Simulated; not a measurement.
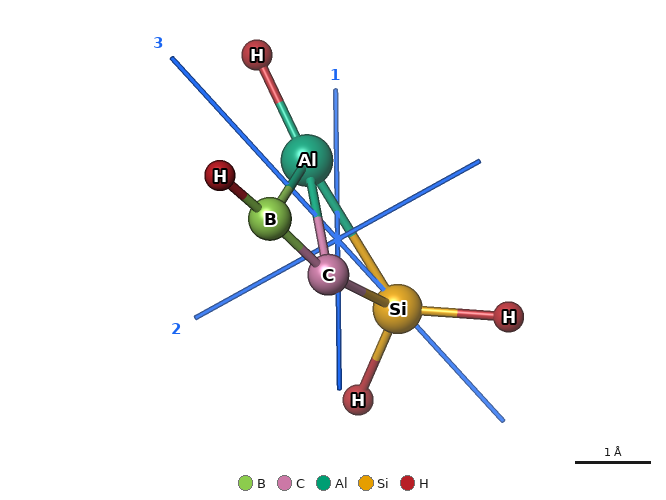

The three principal axes of inertia are drawn and numbered. Distant atoms are faded towards the background colour. Computed geometry: PBE-D4/def2-SVP optimisation. No frequency run is at hand to confirm it as a minimum. Masses are those of the most abundant isotopes; constants are for the rigid equilibrium geometry.

**Which line is the a axis (least moment of inertia), which b and which c?**

a is line 3, b is line 1, c is line 2; the moments are 61.7, 121, 176 u Å².

**Classify the rotor and give the rotational constants (MHz).**

An asymmetric top (Cs): A = 8188, B = 4184, C = 2866 MHz. Ray's parameter κ is −0.50, nearer the prolate limit.

Time and hardware: the run behind this (8 atoms in its input) took 14 s (wall time) on 2 threads of Intel Xeon 6975P-C. The host was shared, so the time is rough. The program was a development build.
